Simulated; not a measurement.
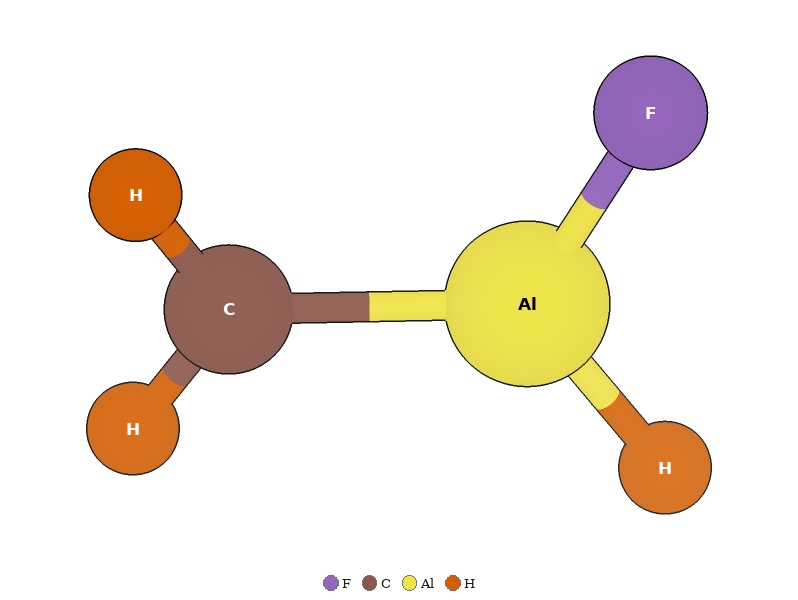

Charge 0, doublet. Computed geometry: PBE0-D4/def2-TZVP optimisation. No frequency run is at hand to confirm it as a minimum. Level of theory: UHF-CCSD(T), frozen core/def2-TZVPP.

Question: Estimate the T1 diagnostic.

Answer: 0.012.

Question: Estimate the ⟨S²⟩ of the determinant.

Answer: 0.759.

Cost: the CCSD(T)/def2-TZVPP run behind this (6 atoms in its input) took 34 s of wall time on 2 threads of Intel Xeon Platinum 8488C. The host was shared with other jobs. The program was a development build.
